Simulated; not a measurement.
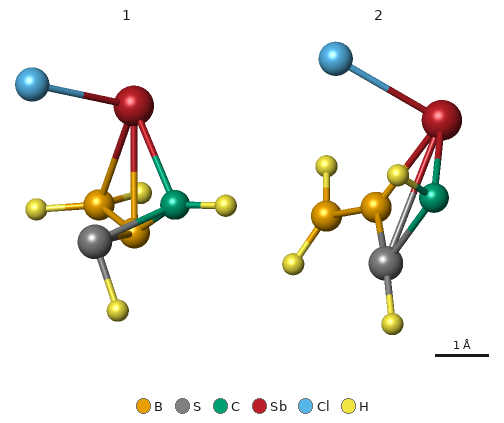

Two geometries of CH4B2ClSSb, drawn at one scale. One is the start of a relaxation, the other its converged end. Style: ball-and-stick. Shown from a free direction.

The calculation used RKS PBE-D4/def2-SVP. (no spin polarisation; force threshold 0.02 eV/Å; at most 50 steps)

**Which geometry has the lower energy?**

Structure 1 is the relaxed one. The run was meant to prepare an end point of a later path (hydrogen shift) calculation, from a guessed geometry; whether the relaxed structure still is that end point isn't judged here. The atom that moves furthest after the best rigid fit is an H atom (2.02 Å). By element the largest moves are H 2.02 Å, S 1.19 Å, Sb 1.18 Å, Cl 1.12 Å, C 0.93 Å, B 0.67 Å. Some distances before and after: B–C 2.738 → 1.494 Å, B–Sb 3.630 → 2.443 Å, S–Sb 2.977 → 3.303 Å, B–S 1.893 → 2.118 Å. New bonds form, among them: B–C (2.74 → 1.49 Å). Among the angles between lasting bonds that change: B–S–H 157.6° → 91.2°, B–B–Sb 135.6° → 71.7°, B–S–C 95.6° → 43.6°. After 36 accepted moves (38 points after the start) the energy has fallen by 4.202 eV. Largest force component: 2.7 eV/Å at the start, 0.017 eV/Å at the end. The line search rejected the trial steps at points 10, 31 of the run, counted from 0.

Cost: the PBE-D4/def2-SVP relaxation behind this (10 atoms in its input) took 99 s on 2 threads of Intel Xeon Platinum 8488C (Sapphire Rapids), with a peak memory of 0.21 GiB. The command was `dft run input.yaml --threads 2 --pin off --max-ram 3072MiB --backend cpu --events-out ev --progress --plain --runs-dir out`. The host was shared, so the time is rough. The program was a development build.
